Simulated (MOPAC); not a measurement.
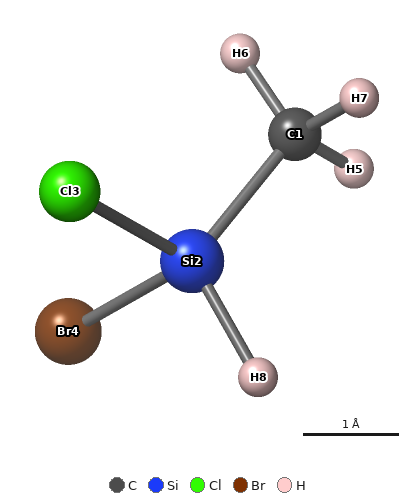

**Figure 1.** The structure (ball-and-stick view, seen at an oblique angle; atoms are numbered from 1 in the order of the input).

# Run report: CH4BrClSi, frequency calculation (part 1 of 2)

CH4BrClSi, computed with PM3, closed shell (MOPAC 23.2.5).

The geometry was optimised with PM3.

## What the program printed
```
MOPAC v23.2.5
PM3 CALCULATION RESULTS

 *  PM3        - The PM3 Hamiltonian to be used
 *  FORCE      - FORCE CALCULATION SPECIFIED
 *  THREADS=1  - MULTI-THREADING NOT USED
 *  AUX        - OUTPUT AUXILIARY INFORMATION
 *  THERMO     - THERMODYNAMIC QUANTITIES TO BE CALCULATED
FORCE THERMO(200,600,200) PM3 AUX(PRECISION=6) THREADS=1
 job CH4BrClSi

   ATOM   CHEMICAL          X               Y               Z
  NUMBER   SYMBOL      (ANGSTROMS)     (ANGSTROMS)     (ANGSTROMS)

     1       C         -0.28502200  *   0.98103800  *   0.12588400  *
     2      Si          0.35793200  *  -0.70695600  *  -0.24694500  *
     3      Cl          1.63364800  *  -1.36044200  *   1.22802600  *
     4      Br         -1.41617900  *  -2.12924100  *  -0.22268200  *
     5       H         -1.03922200  *   1.29674800  *  -0.60468700  *
     6       H         -0.75025500  *   1.03849500  *   1.11635700  *
     7       H          0.52266400  *   1.72324800  *   0.10212900  *
     8       H          0.95688800  *  -0.89674900  *  -1.59422900  *

          CARTESIAN COORDINATES

    NO.       ATOM           X           Y           Z

     1         C         -0.2850      0.9810      0.1259
     2        Si          0.3579     -0.7070     -0.2469
     3        Cl          1.6336     -1.3604      1.2280
     4        Br         -1.4162     -2.1292     -0.2227
     5         H         -1.0392      1.2967     -0.6047
     6         H         -0.7503      1.0385      1.1164
     7         H          0.5227      1.7232      0.1021
     8         H          0.9569     -0.8967     -1.5942

           Empirical Formula: C H4 Si Cl Br  =     8 atoms

      MOLECULAR POINT GROUP   :   C1

      RHF CALCULATION, NO. OF DOUBLY OCCUPIED LEVELS = 13

          HEAT OF FORMATION =     -74.668545 KCALS/MOLE

          CARTESIAN COORDINATE DERIVATIVES

   NUMBER  ATOM         X            Y            Z

     1       C     -0.010512     0.008000     0.017062
     2      Si     -0.000615    -0.000701     0.000119
     3      Cl      0.002193     0.004969    -0.003587
     4      Br     -0.003543     0.001475    -0.003126
     5       H      0.013092     0.020159     0.000767
     6       H      0.005824    -0.032805    -0.012130
     7       H     -0.004148     0.007069    -0.005460
     8       H     -0.002292    -0.008166     0.006356

 DIPOLE           X         Y         Z       TOTAL
 POINT-CHG.    -2.126    -0.089    -3.217     3.857
 HYBRID        -0.367    -0.199     0.161     0.447
 SUM           -2.493    -0.287    -3.056     3.955

          GRADIENT NORM =   0.05078

          MOLECULAR WEIGHT =  159.49

          ROTATIONAL CONSTANTS IN CM(-1)

          A =    0.12908885   B =    0.04937107   C =    0.03831332

           PRINCIPAL MOMENTS OF INERTIA IN UNITS OF 10**(-40)*GRAM-CM**2

          A =      216.8487   B =      566.9869   C =      730.6272

          ORIENTATION OF MOLECULE IN FORCE CALCULATION

    NO.       ATOM         X         Y         Z

     1          C      -2.1724    0.0503   -0.9733
     2         Si      -0.3280    0.0503   -0.9733
     3         Cl       0.4166    1.9674   -0.9733
     4         Br       0.3503   -0.8902    0.9828
     5          H      -2.5765   -0.9643   -0.8755
     6          H      -2.5873    0.6443   -0.1513
     7          H      -2.5653    0.4691   -1.9082
     8          H       0.3269   -0.7774   -2.0203

    FIRST DERIVATIVES WILL BE USED IN THE CALCULATION OF SECOND DERIVATIVES

          ESTIMATED TIME TO COMPLETE CALCULATION =        0.19 SECONDS

    FOR POINT-GROUP C1   THERE ARE   1 UNIQUE SYMMETRY FUNCTIONS.

 STEP:   1 TIME =     0.00 SECS, INTEGRAL =      0.00 TIME LEFT: 172799.99
 STEP:   2 TIME =     0.00 SECS, INTEGRAL =      0.00 TIME LEFT: 172799.99
 STEP:   3 TIME =     0.00 SECS, INTEGRAL =      0.00 TIME LEFT: 172799.99
 STEP:   4 TIME =     0.00 SECS, INTEGRAL =      0.01 TIME LEFT: 172799.99
 STEP:   5 TIME =     0.00 SECS, INTEGRAL =      0.01 TIME LEFT: 172799.99
 STEP:   6 TIME =     0.00 SECS, INTEGRAL =      0.01 TIME LEFT: 172799.98
 STEP:   7 TIME =     0.00 SECS, INTEGRAL =      0.01 TIME LEFT: 172799.98
 STEP:   8 TIME =     0.00 SECS, INTEGRAL =      0.01 TIME LEFT: 172799.98
 STEP:   9 TIME =     0.00 SECS, INTEGRAL =      0.02 TIME LEFT: 172799.98
 STEP:  10 TIME =     0.00 SECS, INTEGRAL =      0.02 TIME LEFT: 172799.98
 STEP:  11 TIME =     0.00 SECS, INTEGRAL =      0.02 TIME LEFT: 172799.98
 STEP:  12 TIME =     0.00 SECS, INTEGRAL =      0.02 TIME LEFT: 172799.98
 STEP:  13 TIME =     0.00 SECS, INTEGRAL =      0.02 TIME LEFT: 172799.98
 STEP:  14 TIME =     0.00 SECS, INTEGRAL =      0.02 TIME LEFT: 172799.97
 STEP:  15 TIME =     0.00 SECS, INTEGRAL =      0.02 TIME LEFT: 172799.97
 STEP:  16 TIME =     0.00 SECS, INTEGRAL =      0.03 TIME LEFT: 172799.97
 STEP:  17 TIME =     0.00 SECS, INTEGRAL =      0.03 TIME LEFT: 172799.97
 STEP:  18 TIME =     0.00 SECS, INTEGRAL =      0.03 TIME LEFT: 172799.97
 STEP:  19 TIME =     0.00 SECS, INTEGRAL =      0.03 TIME LEFT: 172799.96
 STEP:  20 TIME =     0.00 SECS, INTEGRAL =      0.03 TIME LEFT: 172799.96
 STEP:  21 TIME =     0.00 SECS, INTEGRAL =      0.03 TIME LEFT: 172799.96
 STEP:  22 TIME =     0.00 SECS, INTEGRAL =      0.04 TIME LEFT: 172799.96
 STEP:  23 TIME =     0.00 SECS, INTEGRAL =      0.04 TIME LEFT: 172799.96
 STEP:  24 TIME =     0.00 SECS, INTEGRAL =      0.04 TIME LEFT: 172799.96

(To convert to Hartree/Bohr^2, multiply by (10^(-21) x N x a0^2)/(4.184 x 627.51) =  0.0642)

           FORCE MATRIX IN MILLIDYNES/ANGSTROM

                  C  1      Si  2      Cl  3      Br  4       H  5       H  6
 ------------------------------------------------------------------------------
     C    1  11.787437
    Si    2   1.587943   4.653320
    Cl    3   0.197494   1.123501   1.406556
    Br    4   0.152190   0.295897   0.138792   0.427971
     H    5   4.804872   0.423404   0.035928   0.007990   5.579425
     H    6   4.836478   0.430533   0.010944   0.008580   0.592993   5.601496
     H    7   4.767030   0.425713   0.008395   0.026849   0.589931   0.589747
     H    8   0.183957   1.920102   0.164225   0.106375   0.011036   0.039276

                  H  7       H  8
 ------------------------------
     H    7   5.546466
     H    8   0.010475   2.030394

          HEAT OF FORMATION =     -74.668545 KCALS/MOLE

          ZERO POINT ENERGY      28.765 KCAL/MOL

           NORMAL COORDINATE ANALYSIS (Total motion = 1 Angstrom)

   Root No.       1         2         3         4         5         6         7         8

                 1 A       2 A       3 A       4 A       5 A       6 A       7 A       8 A

                  84.7     107.3     136.1     185.8     206.8     368.4     616.5     642.0

           1    0.0025   -0.0584    0.0526    0.0614   -0.0307    0.0685   -0.0458    0.1589
           2   -0.0036   -0.0800   -0.0902    0.1061   -0.0355    0.0159    0.0008    0.0017
           3    0.0055    0.0012    0.1247    0.0082   -0.0674   -0.0018   -0.0055   -0.0003
           4    0.0024   -0.0555    0.0522    0.0605   -0.0250    0.0476    0.0039   -0.0764
           5    0.0037   -0.0925    0.0034   -0.0616    0.0127    0.2153    0.0123    0.0044
           6    0.0000    0.0038    0.0234    0.0467    0.1457    0.0209   -0.0144   -0.0071
           7    0.0003    0.0677    0.0170   -0.0608    0.0244   -0.0644    0.0013   -0.0000
           8    0.0041   -0.1474    0.0239   -0.0161    0.0141   -0.1736    0.0008    0.0072
           9    0.0054    0.1756   -0.0166   -0.0001   -0.0320   -0.0086    0.0030    0.0039
          10   -0.0015    0.0015   -0.0364   -0.0066    0.0037   -0.0013    0.0017    0.0003
          11   -0.0023    0.1140    0.0059    0.0078   -0.0034   -0.0011   -0.0016   -0.0006
          12   -0.0035   -0.0791   -0.0256   -0.0183   -0.0240   -0.0035   -0.0028   -0.0013
          13    0.0096   -0.0583    0.1235   -0.0688   -0.0053    0.2228   -0.0413    0.1646
          14    0.0243   -0.0809   -0.1198    0.1598   -0.0514   -0.0488    0.0060   -0.0119
          15    0.3301   -0.0054    0.1179    0.0074   -0.1266   -0.0131    0.0417   -0.0084
          16    0.0036   -0.0610    0.0752    0.1191   -0.1782   -0.0443    0.0620    0.0900
          17    0.2538   -0.0837   -0.1473    0.1672   -0.0483   -0.0551    0.0080   -0.0213
          18   -0.1802    0.0020    0.1779   -0.0057   -0.1350   -0.0083    0.0465   -0.0093
          19   -0.0057   -0.0534   -0.0419    0.1340    0.0973    0.0168   -0.1345    0.1128
          20   -0.3047   -0.0771   -0.0811    0.1508   -0.0553   -0.0462    0.0125   -0.0171
          21   -0.1256    0.0008    0.1698   -0.0029   -0.1310   -0.0080    0.0427    0.0003
          22    0.0029   -0.0814    0.0522    0.0612   -0.0051    0.0351    0.3705   -0.1576
          23    0.0045   -0.0829    0.0210   -0.0750   -0.0043    0.1583   -0.2793   -0.2971
          24   -0.0003   -0.0200    0.0094    0.0599    0.1644    0.0493    0.4538    0.1819

   Root No.       9        10        11        12        13        14        15        16

                 9 A      10 A      11 A      12 A      13 A      14 A      15 A      16 A

                 671.9     828.6     856.7    1317.1    1392.7    1401.4    1865.4    3108.1

           1    0.0496   -0.0026    0.0010   -0.0603    0.0014   -0.0014    0.0014   -0.0008
           2   -0.0101   -0.0477   -0.0465   -0.0005   -0.0354   -0.0257   -0.0004    0.0301
           3   -0.0059    0.0504   -0.0435   -0.0026   -0.0251    0.0361   -0.0006   -0.0433
           4   -0.0471    0.0004    0.0050   -0.0046    0.0000   -0.0000    0.0148   -0.0001
           5   -0.0089    0.0151    0.0151    0.0000   -0.0003   -0.0002   -0.0184    0.0002
           6    0.0071   -0.0156    0.0129    0.0000   -0.0002    0.0003   -0.0229   -0.0003
           7    0.0044    0.0011    0.0004   -0.0000    0.0000    0.0000    0.0001   -0.0000
           8   -0.0057   -0.0003    0.0001    0.0000   -0.0000   -0.0000   -0.0003   -0.0000
           9   -0.0053    0.0007    0.0003    0.0000    0.0000   -0.0000   -0.0002   -0.0000
          10    0.0006   -0.0006    0.0001   -0.0000   -0.0000   -0.0000    0.0000    0.0000
          11    0.0005   -0.0002   -0.0001   -0.0000    0.0000   -0.0000   -0.0000   -0.0000
          12    0.0001   -0.0001    0.0001    0.0000   -0.0000    0.0000   -0.0001    0.0000
          13   -0.0707   -0.2995   -0.2328    0.2858    0.1096    0.1111   -0.0043   -0.1130
          14    0.0414    0.0701    0.0651   -0.1139   -0.0275   -0.0853    0.0022   -0.2780
          15    0.0311   -0.0757    0.0606    0.0250    0.2897   -0.3196    0.0006    0.0054
          16    0.1688   -0.0729    0.3376    0.2856   -0.1510    0.0569   -0.0052   -0.0558
          17    0.0413    0.0769    0.0651    0.0640    0.0698    0.3510   -0.0034    0.0986
          18    0.0278   -0.0786    0.0601    0.0990   -0.1447   -0.2191   -0.0042    0.0917
          19    0.0132    0.3777   -0.1158    0.2854    0.0233   -0.1506   -0.0045    0.1814
          20    0.0381    0.0693    0.0650    0.0534    0.3896    0.0457   -0.0004   -0.1859
          21    0.0281   -0.0726    0.0601   -0.0995    0.1616    0.1002    0.0021    0.4279
          22    0.4104    0.0237   -0.1580   -0.0092   -0.0001   -0.0001   -0.4197   -0.0003
          23    0.4054   -0.0429   -0.0564    0.0022   -0.0003    0.0020    0.5330    0.0001
          24   -0.0374    0.0463   -0.0340    0.0045   -0.0023   -0.0004    0.6617   -0.0000

   Root No.      17        18

                17 A      18 A

                3116.1    3215.7

           1   -0.0005   -0.0240
           2   -0.0437    0.0000
           3   -0.0303    0.0029
           4   -0.0001   -0.0010
           5   -0.0003   -0.0000
           6   -0.0002   -0.0000
           7    0.0000    0.0000
           8    0.0000    0.0000
           9    0.0000    0.0000
          10    0.0000    0.0000
          11   -0.0000   -0.0000
          12    0.0000    0.0000
          13    0.1446    0.1051
          14    0.3567    0.3087
          15   -0.0520   -0.0283
          16   -0.1731    0.1160
          17    0.2362   -0.1931
          18    0.3421   -0.2656
          19    0.0369    0.0914
          20   -0.0639   -0.1155
          21    0.0769    0.2593
          22   -0.0010    0.0008
          23    0.0001   -0.0003
          24    0.0001   -0.0003

           MASS-WEIGHTED COORDINATE ANALYSIS (NORMAL COORDINATES)

   Root No.       1         2         3         4         5         6         7         8

                 1 A       2 A       3 A       4 A       5 A       6 A       7 A       8 A

                  84.7     107.3     136.1     185.8     206.8     368.4     616.5     642.0

           1    0.0150   -0.1005    0.2098    0.2450   -0.1097    0.1431   -0.2261    0.6737
           2   -0.0218   -0.1378   -0.3596    0.4233   -0.1270    0.0333    0.0041    0.0072
           3    0.0334    0.0021    0.4971    0.0327   -0.2408   -0.0038   -0.0270   -0.0015
           4    0.0221   -0.1462    0.3184    0.3694   -0.1363    0.1522    0.0295   -0.4951
           5    0.0342   -0.2435    0.0207   -0.3759    0.0696    0.6886    0.0928    0.0286
           6    0.0001    0.0100    0.1428    0.2847    0.7962    0.0668   -0.1086   -0.0460
           7    0.0034    0.2001    0.1164   -0.4167    0.1499   -0.2314    0.0108   -0.0003
           8    0.0430   -0.4358    0.1636   -0.1105    0.0863   -0.6238    0.0067    0.0525
           9    0.0570    0.5193   -0.1140   -0.0008   -0.1964   -0.0308    0.0253    0.0286
          10   -0.0232    0.0066   -0.3748   -0.0683    0.0342   -0.0073    0.0217    0.0036
          11   -0.0361    0.5063    0.0606    0.0800   -0.0310   -0.0062   -0.0204   -0.0068
          12   -0.0557   -0.3514   -0.2631   -0.1886   -0.2213   -0.0190   -0.0360   -0.0139
          13    0.0170   -0.0291    0.1427   -0.0795   -0.0055    0.1350   -0.0591    0.2021
          14    0.0430   -0.0403   -0.1383    0.1846   -0.0532   -0.0296    0.0085   -0.0147
          15    0.5839   -0.0027    0.1362    0.0086   -0.1310   -0.0079    0.0597   -0.0103
          16    0.0064   -0.0304    0.0868    0.1377   -0.1844   -0.0268    0.0888    0.1105
          17    0.4489   -0.0417   -0.1702    0.1932   -0.0500   -0.0334    0.0115   -0.0262
          18   -0.3188    0.0010    0.2054   -0.0066   -0.1398   -0.0050    0.0665   -0.0115
          19   -0.0101   -0.0266   -0.0484    0.1548    0.1007    0.0102   -0.1925    0.1385
          20   -0.5391   -0.0384   -0.0936    0.1743   -0.0572   -0.0280    0.0179   -0.0210
          21   -0.2221    0.0004    0.1961   -0.0034   -0.1356   -0.0048    0.0612    0.0004
          22    0.0051   -0.0406    0.0603    0.0707   -0.0053    0.0213    0.5304   -0.1935
          23    0.0080   -0.0414    0.0243   -0.0867   -0.0045    0.0959   -0.3999   -0.3648
          24   -0.0006   -0.0100    0.0109    0.0692    0.1702    0.0298    0.6496    0.2234

   Root No.       9        10        11        12        13        14        15        16

                 9 A      10 A      11 A      12 A      13 A      14 A      15 A      16 A

                 671.9     828.6     856.7    1317.1    1392.7    1401.4    1865.4    3108.1
```

Cost: the MOPAC run behind this (8 atoms in its input) needed 0.06 s (wall time) on one thread of Intel Xeon 6975P-C (Granite Rapids). The command was `mopac ch4brclsi.mop`. The host was shared with other jobs, which can slow a run.
